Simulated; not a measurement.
How methods differ on [H2PO2]− (SMILES O=[PH2][O-])

The species is [H2PO2]− (5 atoms), meant as a singlet with charge -1. SMILES: `O=[PH2][O-]`. The shape is that of a GFN2-xTB optimisation.

```xyz
5

O    -0.5697    0.4181    1.3449
P     0.0240   -0.0294    0.0671
O     1.0871   -1.0561    0.1054
H    -0.9935   -0.4178   -0.8312
H     0.4521    1.0853   -0.6862
```

Quantity: the energy change with the O1–P2 bond stretched from 1.478 to 2.957 Å, in eV. The values are calculated.

```json
{"level": "HF/STO-3G (restricted)", "kind": "Hartree–Fock", "program": "unnamed code", "value (eV)": "3.08", "less FCI/STO-3G": "-0.15", "CPU time (all runs)": "0.32 s"}
{"level": "SVWN5/STO-3G (restricted)", "kind": "LDA", "program": "unnamed code", "value (eV)": "4.43", "less FCI/STO-3G": "+1.20", "CPU time (all runs)": "1.8 s"}
{"level": "BLYP/STO-3G (restricted)", "kind": "GGA", "program": "unnamed code", "value (eV)": "3.37", "less FCI/STO-3G": "+0.14", "CPU time (all runs)": "2.7 s"}
{"level": "PBE/STO-3G (restricted)", "kind": "GGA", "program": "unnamed code", "value (eV)": "3.72", "less FCI/STO-3G": "+0.49", "CPU time (all runs)": "2.7 s"}
{"level": "revPBE/STO-3G (restricted)", "kind": "GGA", "program": "unnamed code", "value (eV)": "3.47", "less FCI/STO-3G": "+0.24", "CPU time (all runs)": "2.7 s"}
{"level": "BHLYP/STO-3G (restricted)", "kind": "global hybrid", "program": "unnamed code", "value (eV)": "3.78", "less FCI/STO-3G": "+0.55", "CPU time (all runs)": "2.6 s"}
{"level": "PBE0/STO-3G (restricted)", "kind": "global hybrid", "program": "unnamed code", "value (eV)": "3.91", "less FCI/STO-3G": "+0.68", "CPU time (all runs)": "2.8 s"}
{"level": "CCSD/STO-3G (restricted)", "kind": "coupled cluster or CI", "program": "unnamed code", "value (eV)": "3.15", "less FCI/STO-3G": "-0.08", "CPU time (all runs)": "0.83 s"}
{"level": "FCI/STO-3G", "kind": "exact in the basis", "program": "unnamed code", "value (eV)": "3.23", "less FCI/STO-3G": "0.00", "CPU time (all runs)": "17 s"}
```

FCI/STO-3G is exact within its basis and frozen core, so for wave-function methods in that basis the difference is their error; functionals converge differently with the basis, so for them it is only a difference. Sets without diffuse functions describe the anion poorly. The first shape isn't each level's own minimum. The values span 3.08 to 4.43 eV. All rows use very small basis sets, so none should be taken for the real molecule's value. In so small a basis fixed costs decide the times, and correlated methods can beat functionals. CPU times are rough (shared hosts).

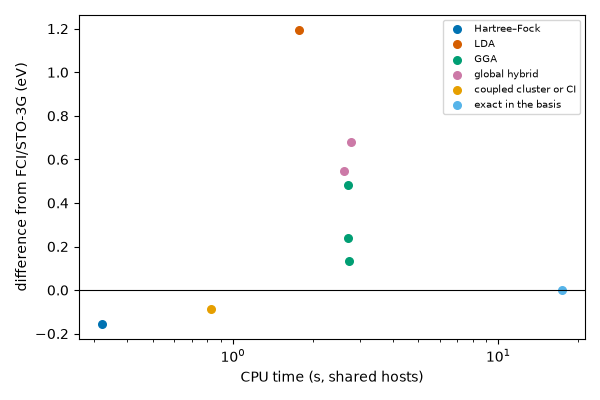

Difference from FCI/STO-3G against processor time, one point a level.
